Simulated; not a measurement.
SnGe$_{2}$ (Fm-3m, No. 225): the geometry relaxed with the program, DFT PBEsol, scalar-relativistic, plane waves, PAW; the starting structure was generated, so it need not be a known form of this composition.

```
Sn Ge
1.0
     6.67255    0.00000    0.00000
     0.00000    6.67255    0.00000
     0.00000    0.00000    6.67255
Sn Ge
4 8
Direct
  0.00000 0.00000 0.00000
  0.00000 0.50000 0.50000
  0.50000 0.00000 0.50000
  0.50000 0.50000 0.00000
  0.25000 0.25000 0.75000
  0.25000 0.75000 0.75000
  0.25000 0.75000 0.25000
  0.25000 0.25000 0.25000
  0.75000 0.25000 0.25000
  0.75000 0.75000 0.25000
  0.75000 0.75000 0.75000
  0.75000 0.25000 0.75000
```

What will a HAADF-like image along [110] show? The image is simulated as a sum over atoms of Z^1.6, blurred by a 0.99 Å probe (no channelling). The probe carries 15 % of its weight in a tail 2.5 times as wide. Shot noise was added.

Answer. The columns repeat on a centred rectangular net of 4.72 × 6.67 Å (plane group c2mm). The brightest columns hold 1 Sn per repeat; in falling brightness follow 1 Ge (about 50 %). Brightness is counted from the darkest point of the image. The closest visible columns (Ge and Sn) are 1.67 Å apart in projection. Along the beam the structure repeats every 4.72 Å (by the cell; the image doesn't show it).

| column | atoms along the beam per repeat | peak brightness |
| --- | --- | --- |
| Sn | 1 Sn | 100 % |
| Ge | 1 Ge | 50 % |

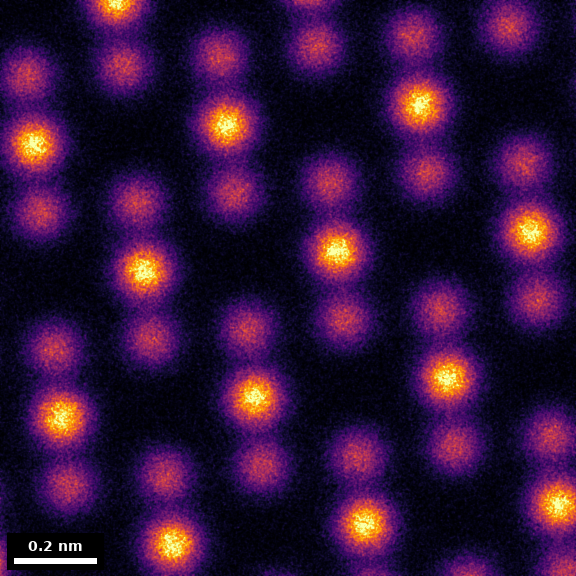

The simulated image.

Cost: a run of the PBEsol cell relaxation behind this (3 atoms in its input) took 32 s of wall time on one thread (processor not recorded). The program was a development build.
